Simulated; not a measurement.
# C4H7NO (2-methyloxazoline) at BLYP/cc-pVDZ

Aim: the vertical singlet–triplet gap of C4H7NO (2-methyloxazoline) at BLYP/cc-pVDZ, from 2 runs. 

Program for the calculation: unnamed code.

65 further runs of the same task are left out: 65 set aside as unsound or not needed. Runs told in other sessions of the task aren't counted.

**1. Starting point**

The species is C4H7NO (13 atoms), meant as a singlet with charge 0. SMILES: `CC1=NCCO1`. The coordinates come from a PBE0-D4/def2-TZVP relaxation.

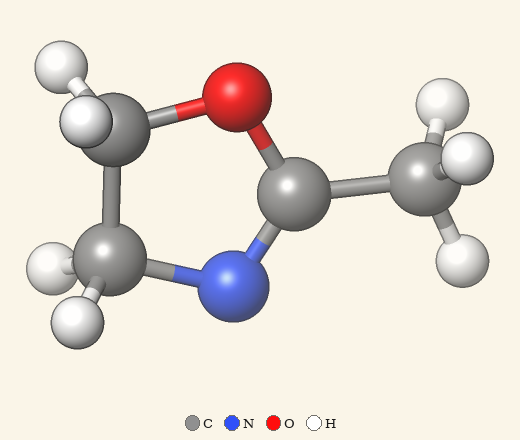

The structure, seen from a chosen angle (carbon grey, nitrogen blue, oxygen red, hydrogen white).

**2. A single-point energy at BLYP/cc-pVDZ**

in.yaml

```yaml
crystal:
  periodic: [false, false, false]
  atoms:
    - {symbol: C, position_ang: [-1.359820, -0.816450, 1.439010]}
    - {symbol: C, position_ang: [-0.377510, -0.344290, 0.437550]}
    - {symbol: "N", position_ang: [0.524080, -1.035830, -0.117470]}
    - {symbol: C, position_ang: [1.239190, -0.145560, -1.023300]}
    - {symbol: C, position_ang: [0.543370, 1.217660, -0.863660]}
    - {symbol: O, position_ang: [-0.484280, 0.966720, 0.105630]}
    - {symbol: H, position_ang: [-1.197090, -1.872220, 1.640680]}
    - {symbol: H, position_ang: [-2.375960, -0.662720, 1.069020]}
    - {symbol: H, position_ang: [-1.258220, -0.243200, 2.363190]}
    - {symbol: H, position_ang: [2.297590, -0.110470, -0.751630]}
    - {symbol: H, position_ang: [1.180300, -0.529250, -2.045330]}
    - {symbol: H, position_ang: [0.070050, 1.576310, -1.779680]}
    - {symbol: H, position_ang: [1.198290, 1.999320, -0.474030]}
basis:
  gaussian: {orbitals: cc-pVDZ}
total_charge: 0
hamiltonian: {xc: {name: BLYP}}
accuracy: high
output: {orbitals: {seedname: orbitals}}
```

On the command line:

```
$ dft run in.yaml --threads 1 --pin off --max-ram 3480MiB --events-out events.jsonl --progress --plain --runs-dir runs
```

Output:

```text
Warning: RAYON_NUM_THREADS=1 ignored (pool sized by the plan → 1); use --threads N
Functional definition: BLYP
  name "BLYP"
  parameter beta = 0.0042
  parameter a = 0.04918
  parameter b = 0.132
  parameter c = 0.2533
  parameter d = 0.349
  exchange = b88_x(beta = beta)
  correlation = lyp_c(a = a, b = b, c = c, d = d)
2940 factors; integrals over basis functions are off by at most 3.4e-9 eV
mean field evaluation 1: about -7784.3437 eV, gradient 7.0e1 eV
mean field evaluation 2: about -7768.1184 eV, gradient 1.1e2 eV
mean field evaluation 4: about -7795.8430 eV, gradient 8.2e0 eV
mean field evaluation 8: about -7795.9704 eV, gradient 1.9e-1 eV
mean field evaluation 16: about -7795.9705 eV, gradient 7.5e-5 eV
mean field -7795.97050774 eV, -286.4966318609 hartree, gradient 3.2e-8 eV, S^2 0.000000; 0 other end points of the search recorded, 0 dependent functions left out
reference -7795.97057178 eV, -286.4966342143 hartree; 23, 23 occupied and 96, 96 virtual orbitals, 2940 factors
Total energy: -7795.97057178 eV, -286.4966342143 hartree
```

It took 11 s on 1 thread of Arm Neoverse V2, shared host; peak memory 0.41 GiB.

**3. The triplet**

run.yaml

```yaml
basis:
  gaussian:
    orbitals: cc-pVDZ
crystal:
  periodic: [false, false, false]
  atoms:
    - {symbol: C, position_ang: [-1.359820, -0.816450, 1.439010]}
    - {symbol: C, position_ang: [-0.377510, -0.344290, 0.437550]}
    - {symbol: "N", position_ang: [0.524080, -1.035830, -0.117470]}
    - {symbol: C, position_ang: [1.239190, -0.145560, -1.023300]}
    - {symbol: C, position_ang: [0.543370, 1.217660, -0.863660]}
    - {symbol: O, position_ang: [-0.484280, 0.966720, 0.105630]}
    - {symbol: H, position_ang: [-1.197090, -1.872220, 1.640680]}
    - {symbol: H, position_ang: [-2.375960, -0.662720, 1.069020]}
    - {symbol: H, position_ang: [-1.258220, -0.243200, 2.363190]}
    - {symbol: H, position_ang: [2.297590, -0.110470, -0.751630]}
    - {symbol: H, position_ang: [1.180300, -0.529250, -2.045330]}
    - {symbol: H, position_ang: [0.070050, 1.576310, -1.779680]}
    - {symbol: H, position_ang: [1.198290, 1.999320, -0.474030]}
magnetization:
  spin_polarized: true
  initial_magnetization: 2
accuracy: high
output:
  orbitals: {seedname: orbitals}
hamiltonian:
  xc: {name: BLYP}
```

On the command line:

```
$ dft run run.yaml --threads 1 --pin off --max-ram 3480MiB --events-out events.jsonl --progress --plain --runs-dir runs
```

Output (excerpt; [...] marks lines left out):

```text
Warning: RAYON_NUM_THREADS=1 ignored (pool sized by the plan → 1); use --threads N
[... 9 set-up lines as earlier in the session ...]
2940 factors; integrals over basis functions are off by at most 3.4e-9 eV
mean field evaluation 1: about -7779.0559 eV, gradient 4.8e1 eV
mean field evaluation 2: about -7744.1829 eV, gradient 8.9e1 eV
mean field evaluation 4: about -7790.7335 eV, gradient 8.8e0 eV
mean field evaluation 8: about -7791.0667 eV, gradient 4.8e-1 eV
mean field evaluation 16: about -7791.0626 eV, gradient 6.8e-4 eV
mean field evaluation 32: about -7790.1113 eV, gradient 9.1e0 eV
mean field -7791.06257530 eV, -286.3162686705 hartree, gradient 6.5e-8 eV, S^2 2.004491; 5 other end points of the search recorded, 0 dependent functions left out
reference -7791.06263989 eV, -286.3162710442 hartree; 24, 22 occupied and 95, 97 virtual orbitals, 2940 factors
Total energy: -7791.06263989 eV, -286.3162710442 hartree
```

Wall time 28 s (1 thread of Arm Neoverse V2, shared host); peak memory 0.52 GiB.

**4. Summary of results**

Level: BLYP/cc-pVDZ.

| quantity | value |
| --- | --- |
| singlet: total energy | -286.49663 Eh |
| singlet: HOMO energy | -5.28 eV |
| singlet: LUMO energy | 0.16 eV |
| singlet: HOMO–LUMO gap | 5.44 eV |
| triplet: total energy | -286.31627 Eh |
| triplet: HOMO energy (highest over α and β) | -0.49 eV |
| triplet: ⟨S²⟩ | 2.004 |
| vertical energy of the triplet above the singlet | 4.908 eV |

**Reading.** At this shape the triplet lies 4.91 eV (113 kcal/mol) above the singlet.
